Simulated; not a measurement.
BrF₂H₃N₂Si (SMILES NN[Si](F)(F)Br)

| atom | x (Å) | y (Å) | z (Å) |
| --- | --- | --- | --- |
| Br | -0.4840 | 4.4320 | -0.8272 |
| F | 0.6685 | 2.9736 | 1.7352 |
| F | 1.7050 | 2.1766 | -0.4498 |
| N | -0.6831 | 0.0994 | 0.6580 |
| N | -0.8767 | 1.3829 | 0.0990 |
| Si | 0.2802 | 2.6326 | 0.1917 |
| H | 0.1490 | -0.3451 | 0.2460 |
| H | -0.5288 | 0.1744 | 1.6730 |
| H | -1.7762 | 1.5016 | -0.3723 |

Geometry: PBE-D3(BJ)/def2-SVP.

Theory: isolated molecule in a Gaussian basis; Kohn-Sham density functional theory, functional PBE0.

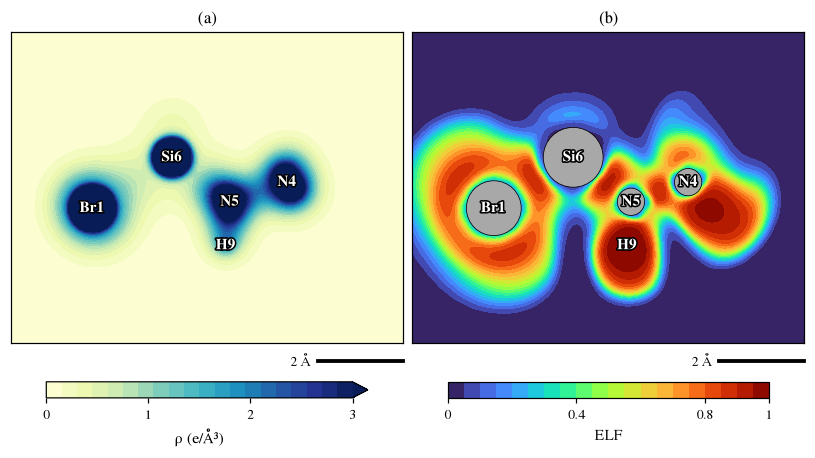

Figure 1. (a) electron density; (b) ELF on the plane of atoms Si6, N5 and H9. Grey discs cover the atomic cores in the ELF map.

Describe what can be read from this map.

- Atoms in the plane: Br, N, Si and H.
- N–N (1.41 Å): the density is about 2.1 e/Å³ at the midpoint; the ELF peaks at about 0.90 between the atoms, as expected for a covalent bond.
- Si–N (1.71 Å): ρ is about 1.2 e/Å³ halfway; the ELF peaks at about 0.90 between the atoms (a shared but strongly polarised pair).
- Si–Br (2.20 Å): ρ at the midpoint is about 0.81 e/Å³; the ELF peaks at about 0.90 between the atoms, as expected for a polar covalent bond.
- N–H (1.02 Å): ρ is about 2.8 e/Å³ halfway; the ELF climbs to about 1 towards the hydrogen, as it does in any bond to H (a covalent bond by its length).
- The ELF also peaks beside Br1 and N4, away from the bonds: lone-pair regions.

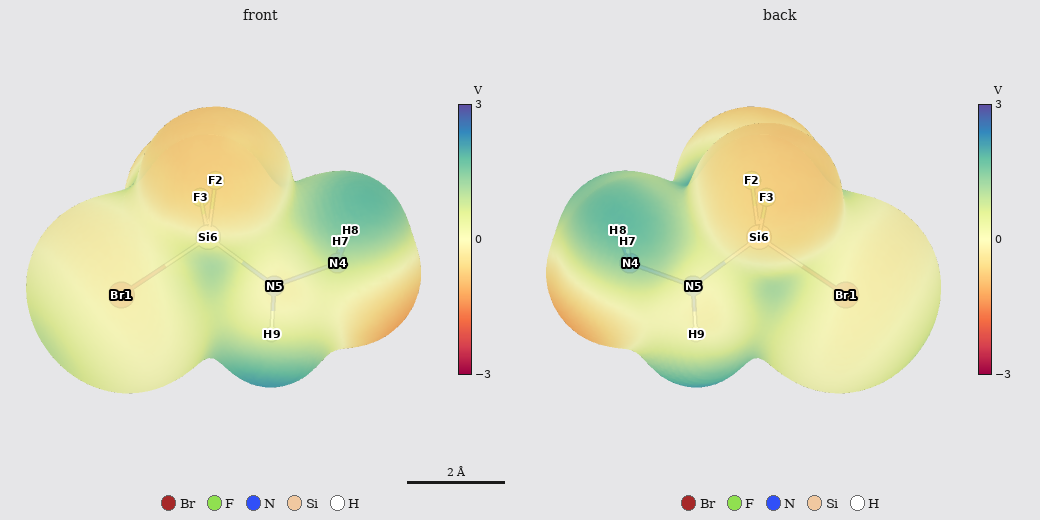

Figure 2. The electrostatic potential painted on the density surface at 0.002 e/bohr³, seen from the front and from behind; the colour scale runs from red (negative) to blue (positive).

Which sites attract a positive test charge, and which a negative one?

A positive charge is drawn to the negative regions and a negative charge to the positive ones. The most negative region (about −1.1 V) lies over N4, the most positive (about +2.1 V) over H9. Br1 shows a σ-hole: about +0.9 V at the tip opposite its bond, against about −0.1 V on its flanks. N4 is a likely acceptor of a hydrogen bond.

Timing: the run behind this (9 atoms in its input) needed 9 s (wall time) on 2 threads of Intel Xeon Platinum 8375C (Ice Lake). Command: `dft run input.yaml --threads 2 --pin off --max-ram 4350MiB --events-out events.jsonl --progress --plain --runs-dir runs`. The host was shared, and the program was a development build.
